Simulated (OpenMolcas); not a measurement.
# Single-point calculation of NF$_{3}$ (charge +1)

- system: NF$_{3}$, charge +1, multiplicity 2
- method: NEVPT2/STO-3G (OpenMolcas 26.06)

The geometry is that of the parent species in another charge or spin state. The geometry comes from this level: PBE0-D4/def2-TZVP.

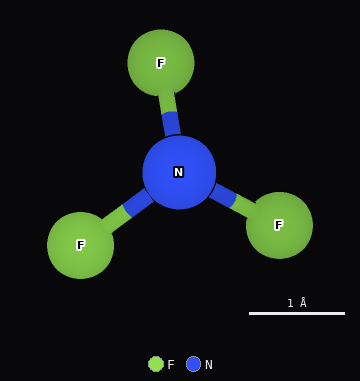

*The structure as given in the input (ball-and-stick view, seen on its broad side).*

### Summary

| quantity | value |
| --- | --- |
| outcome | converged |
| total energy | −347.532449 hartree |
| basis functions | 20 |
| hardware | 1 thread of Intel Xeon (Granite Rapids), 64 GiB of memory available, shared host |
| wall time | 1.1 s |
| peak memory | 0.37 GiB |

### Input
```
&GATEWAY
BasLib=$CurrDir
Coord
4
bohr
F      1.16031074     0.00064251     2.01620549
N      0.66786701    -0.14012319    -0.50313958
F     -1.20239494    -1.90199045    -0.59004809
F     -0.62578281     2.04149003    -0.92301783
Basis=STO-3G
Group=NoSym
&SEWARD
&RASSCF
FileOrb=$CurrDir/step2.RasOrb
Spin=2
Nactel=3 0 0
Inactive=15
Ras2=3
OrbListing=Nothing
OrbAppear=Compact
&CASPT2
SC-NEVPT2
Frozen=4
```

Run as:
```bash
export MOLCAS_MEM=1860
pymolcas step4.inp > step4.log
```

### Output
```
--- Start Module: gateway ---

                                              &GATEWAY

                       available to each process: 1.9 GB of memory, 1 thread

 Basis Set     1 Label: F.STO-3G
 Basis set is read from library:.
 basistype.tbl is not found

 Basis Set     2 Label: N.STO-3G
 Basis set is read from library:.
 basistype.tbl is not found

 Basis Set     3 Label: F.STO-3G
 Basis set is read from library:.
 basistype.tbl is not found

++    Symmetry information:
      ---------------------

                    Character Table for C1

                             E
                    a        1  x, y, xy, Rz, z, xz, Ry, yz, Rx, I
--

++    Basis set information:
      ----------------------

      Basis set label: F.STO-3G.........

      Electronic valence basis set:
      ------------------
      Associated Effective Charge   9.000000 au
      Associated Actual Charge      9.000000 au
      Nuclear Model: Point charge

      Shell  nPrim  nBasis  Cartesian Spherical Contaminant
         s       6       2        X
         p       3       1        X

      Basis set label: N.STO-3G.........

      Electronic valence basis set:
      ------------------
      Associated Effective Charge   7.000000 au
      Associated Actual Charge      7.000000 au
      Nuclear Model: Point charge

      Shell  nPrim  nBasis  Cartesian Spherical Contaminant
         s       6       2        X
         p       3       1        X

      Basis set label: F.STO-3G.........

      Electronic valence basis set:
      ------------------
      Associated Effective Charge   9.000000 au
      Associated Actual Charge      9.000000 au
      Nuclear Model: Point charge

      Shell  nPrim  nBasis  Cartesian Spherical Contaminant
         s       6       2        X
         p       3       1        X
--

++    Molecular structure info:
      -------------------------

                    ************************************************
                    **** Cartesian Coordinates / bohr, angstrom ****
                    ************************************************

     Center  Label                x              y              z                     x              y              z
        1      F1               1.160311       0.000643       2.016205              0.614010       0.000340       1.066930
        2      N2               0.667867      -0.140123      -0.503140              0.353420      -0.074150      -0.266250
        3      F3              -1.202395      -1.901990      -0.590048             -0.636280      -1.006490      -0.312240
        4      F4              -0.625783       2.041490      -0.923018             -0.331150       1.080310      -0.488440

                    ***************************************
                    *    InterNuclear Distances / bohr    *
                    ***************************************

               1 F1            2 N2            3 F3            4 F4
    1 F1       0.000000
    2 N2       2.570878        0.000000
    3 F3       3.999368        2.570916        0.000000
    4 F4       3.999278        2.570849        3.999299        0.000000

                    *******************************************
                    *    InterNuclear Distances / angstrom    *
                    *******************************************

               1 F1            2 N2            3 F3            4 F4
    1 F1       0.000000
    2 N2       1.360450        0.000000
    3 F3       2.116375        1.360470        0.000000
    4 F4       2.116327        1.360435        2.116338        0.000000

                    **************************************
                    *    Valence Bond Angles / degree    *
                    **************************************
                          Atom centers                 Phi
                      1 F1       2 N2       3 F3       102.12
                      1 F1       2 N2       4 F4       102.12
                      3 F3       2 N2       4 F4       102.12
--

            Nuclear Potential Energy            134.27605956 au

--- Stop Module: gateway /rc=_RC_ALL_IS_WELL_ ---

--- Start Module: seward ---

                                              &SEWARD

                       available to each process: 1.9 GB of memory, 1 thread

               SEWARD will generate:
                  Multipole Moment integrals up to order  2
                  Kinetic Energy integrals
                  Nuclear Attraction integrals (point charge)
                  One-Electron Hamiltonian integrals
                  Velocity integrals
                  Orbital angular momentum around ( -0.0470   0.0099   0.0354 )
                  Velocity quadrupole around ( -0.0470   0.0099   0.0354 )
                  Two-Electron Repulsion integrals

                   Integrals are discarded if absolute value <: 1.00E-14
                   Integral cutoff threshold is set to       <: 1.00E-16

            Nuclear Potential Energy            134.27605956 au

      Basis set specifications :
      Symmetry species         a
      Basis functions           20

--- Stop Module: seward /rc=_RC_ALL_IS_WELL_ ---

--- Start Module: rasscf ---

                                              &RASSCF

                       available to each process: 1.9 GB of memory, 1 thread

      Header of the ONEINT file:
      --------------------------

      OrdInt status: non-squared

      Cartesian coordinates in angstrom:
      -----------------------------------------------------
      No.  Label        X            Y            Z
      -----------------------------------------------------
       1   F1         0.61401000   0.00034000   1.06693000
       2   N2         0.35342000  -0.07415000  -0.26625000
       3   F3        -0.63628000  -1.00649000  -0.31224000
       4   F4        -0.33115000   1.08031000  -0.48844000
      -----------------------------------------------------
      Nuclear repulsion energy =  134.27605956

++    Wave function specifications:
      -----------------------------

      Number of closed shell electrons          30
      Number of electrons in active shells       3
      Max number of holes in RAS1 space          0
      Max nr of electrons in RAS3 space          0
      Number of inactive orbitals               15
      Number of active orbitals                  3
      Number of secondary orbitals               2
      Spin quantum number                      0.5
      State symmetry                             1
--

++    Orbital specifications:
      -----------------------

      Symmetry species                           1
                                                 a
      Frozen orbitals                            0
      Inactive orbitals                         15
      Active orbitals                            3
      RAS1 orbitals                              0
      RAS2 orbitals                              3
      RAS3 orbitals                              0
      Secondary orbitals                         2
      Deleted orbitals                           0
      Number of basis functions                 20
--

++    CI expansion specifications:
      ----------------------------

      Number of CSFs                             8
      Number of determinants                     9
      Number of root(s) required                 1
      Root chosen for geometry opt.              1
      CI root used                               1

      highest root included in the CI            1
      max. size of the explicit Hamiltonian      8
--

++    Optimization specifications:
      ----------------------------

      RASSCF algorithm: Conventional
      Maximum number of macro iterations       200
      Maximum number of SX iterations          100
      Threshold for RASSCF energy            1.000E-08
      Threshold for max MO rotation          1.000E-01
      Threshold for max BLB element          1.000E-04
      Level shift parameter                  5.000E-01
      Make Quasi-Newton update
--

      The MO-coefficients are taken from the file:
      step2.RasOrb
      Title: RASSCF average (pseudo-natural) orbitals

      Total molecular charge    1.00

      ************************************************************************************************************************
      *                                            Wave function control section                                             *
      ************************************************************************************************************************

                                         RASSCF iterations: Energy and convergence statistics
                                         ----------------------------------------------------

          iter iter root      energy       change     param      element    value   shift minimum  type update hh:mm:ss
 Nr of preliminary CI iterations:   1
        1   1    4    1  -347.42062540    0.00E+00   1.05E-05   16  20 1 -8.04E-06   0.21   0.00    SX    NO    0:00:00
        2   1    3    1  -347.42062540   -1.76E-10   4.90E-06   16  20 1 -3.55E-06   0.21   0.00    SX    NO    0:00:00
        3   1    3    1  -347.42062540   -5.31E-11  -2.66E-06   13  18 1  1.93E-06   0.21   0.00    SX    NO    0:00:00
        4   1    3    1  -347.42062540   -2.17E-11  -1.82E-06   13  18 1  1.23E-06   0.21   0.00    SX    NO    0:00:00
      Convergence after  4 iterations
        5   1    3    1  -347.42062540   -9.66E-12  -1.82E-06   10  17 1 -8.62E-07   0.21   0.00    SX    NO    0:00:00

      ************************************************************************************************************************
                                                      Wave function printout:
                       occupation of active orbitals, and spin coupling of open shells (u,d: Spin up or down)
      ************************************************************************************************************************

      Note: transformation to natural orbitals
      has been made, which may change the order of the CSFs.

      printout of CI-coefficients larger than  0.05 for root  1
      energy=    -347.420625
      conf/sym  111     Coeff  Weight
             1  2u0  -0.98723 0.97462
             5  02u   0.05941 0.00353
             8  0u2  -0.13873 0.01925

      Natural orbitals and occupation numbers for root  1
      sym 1:   1.951916   1.001027   0.047057

      ************************************************************************************************************************
      *                                                    Final results                                                     *
      ************************************************************************************************************************

++    Final optimization conditions:
      ------------------------------

      Average CI energy                            -347.42062540
      RASSCF energy for state  1                   -347.42062540
      Super-CI energy                                -0.00000000
      RASSCF energy change                           -0.00000000
      Max change in MO coefficients               1.441E-06
      Max non-diagonal density matrix element    -1.821E-06
      Maximum BLB matrix element                 -8.622E-07
      (orbital pair  10,  17 in symmetry   1)
      Norm of electronic gradient            1.795E-06
--

      Final state energy(ies):
      ------------------------

::    RASSCF root number  1 Total energy:   -347.42062540
      Von Neumann Entropy (Root   1) =  0.66131

      Mulliken population analysis for root number:  1
      -----------------------------------------------

++    Molecular charges:
      ------------------

      Mulliken charges per centre
      ---------------------------

                F1      N2      F3      F4
      Total    8.8226  6.5214  8.8334  8.8226

      N-E      0.1774  0.4786  0.1666  0.1774

      Total electronic charge=   33.000000

      Total            charge=    1.000000
--

      Expectation values of various properties for root number:  1
      -----------------------------------------------------------

++    Molecular properties:
      ---------------------

      Charge (e):
                      =    1.0000
      Dipole Moment (debye):
      Origin of the operator (angstrom)=   -0.0249    0.0052    0.0187
                   X=  6.6391E-01               Y= -1.4994E-01               Z= -5.0752E-01           Total=  8.4902E-01
      Center of Charge (angstrom)
                     X=    0.11335616               Y=   -0.02599740               Z=   -0.08693024
      Quadrupole Moment (debye*angstrom):
      Origin of the operator (angstrom)=   -0.0249    0.0052    0.0187
                  XX= -1.4761E+01              XY=  1.0952E-01              XZ=  3.5773E-01              YY= -1.4305E+01
                  YZ= -7.1315E-02              ZZ= -1.4565E+01
      In traceless form (debye*angstrom)
                  XX= -3.2660E-01              XY=  1.6428E-01              XZ=  5.3660E-01              YY=  3.5821E-01
                  YZ= -1.0697E-01              ZZ= -3.1611E-02
--

      Mulliken spin population analysis for root number:  1
      ---------------------------------------------------

++    Molecular charges:
      ------------------

      Mulliken spin population per centre
      ---------------------------

                F1      N2      F3      F4
      Total    0.1189  0.6555  0.1067  0.1189

      Total electronic spin=    1.000000
--

      Average orbitals are written to the RASORB file
      Natural orbitals for root   1 are written to the RASORB.1 file
      Spin density orbitals for root   1 are written to the SPDORB.1 file

--- Stop Module: rasscf /rc=_RC_ALL_IS_WELL_ ---

--- Start Module: caspt2 ---

                                              &CASPT2

                       available to each process: 1.9 GB of memory, 1 thread

 ###############################################################################
 ###    WARNING: User changed nr of frozen orbitals.                         ###
 ###############################################################################

++    Wave function specifications:
      -----------------------------

      Number of closed shell electrons          22
      Number of electrons in active shells       3
      Max number of holes in RAS1 space          0
      Max number of electrons in RAS3 space      0
      Number of inactive orbitals               11
      Number of active orbitals                  3
      Number of secondary orbitals               2
      Spin quantum number                      0.5
      State symmetry                             1
      Number of CSFs                             8
      Number of CASSCF root(s) available         1
      NEVPT2 state passed to geometry opt.       1
      A file JOBMIX will be created
      This is a CASSCF or RASSCF reference function
--

++    Orbital specifications:
      -----------------------

      Symmetry species                           1
                                                 a
      Frozen orbitals                            4
      Inactive orbitals                         11
      Active orbitals                            3
      Secondary orbitals                         2
      Deleted orbitals                           0
      Number of basis functions                 20
--

++    NEVPT2 specifications:
      ----------------------

      Type of calculation                        SS-NEVPT2
      Internal contraction for energies          partially and strongly contracted
                                                 (PC-NEVPT2 and SC-NEVPT2)
      Denominator threshold for SC-NEVPT2        1.00E-09
      Fock operator                              state-specific
      0th-order Hamiltonian                      DYALL
      IPEA shift                                 0.00
      Real shift                                 0.00
      Imaginary shift                            0.00
      The input orbitals will be transformed to quasi-canonical
--

--------------------------------------------------------------------------------
 Estimated memory requirements:
  POLY3 :                   250248
  RHS:                      251484
  SIGMA :                   251584
  PRPCTL:                        0
 Available workspace:    232490856

++ NEVPT2 computation for group   1

********************************************************************************
 Multi-State initialization phase begins for group   1
--------------------------------------------------------------------------------
********************************************************************************
 Compute H0 matrices for state    1
--------------------------------------------------------------------------------
--------------------------------------------------------------------------------
 H0 matrices have been computed.

********************************************************************************
  NEVPT2 EQUATION SOLUTION
--------------------------------------------------------------------------------

  Total nr of NEVPT2 parameters:
   Before reduction:        2440
   After  reduction:        1955

 Variance of |WF0>:       0.2545817259
-----------------------------------------------------------------------------------------------------------------------------

  FINAL PC-NEVPT2 RESULT:

      Reference energy:        -347.4206254046
      E2 (Non-variational):      -0.1128147683
      E2 (Variational):          -0.1128147683
      Total energy:            -347.5334401730
      Residual norm:              0.0000000000
      Reference weight:           0.94811

      Contributions to the PC-NEVPT2 correlation energy
      Active & Virtual Only:         -0.0010927407
      One Inactive Excited:          -0.0335531920
      Two Inactive Excited:          -0.0781688356

  FINAL SC-NEVPT2 RESULT:

      Reference energy:        -347.4206254046
      E2 (Non-variational):      -0.1118233150
      E2 (Variational):          -0.1118233150
      Total energy:            -347.5324487197
      Residual norm:              0.0000000000
      Reference weight:           0.94991

      Contributions to the SC-NEVPT2 correlation energy
      Active & Virtual only:         -0.0010830741
      One Inactive Excited:          -0.0327240979
      Two Inactive Excited:          -0.0780161430

   (Skip denominator check etc. with SC-NEVPT2 wavefunction)

   (Skipping property calculation,
    use PROP keyword to activate)
--

  Total SC-NEVPT2 energies:
::    SC-NEVPT2 Root  1     Total energy:   -347.53244872

  A NEW JOBIPH FILE NAMED 'JOBMIX' IS PREPARED.
********************************************************************************
--- Stop Module: caspt2 /rc=_RC_ALL_IS_WELL_ ---

.##################.
.# Happy landing! #.
.##################.

    Timing: Wall=0.93 User=0.67 System=0.25
```
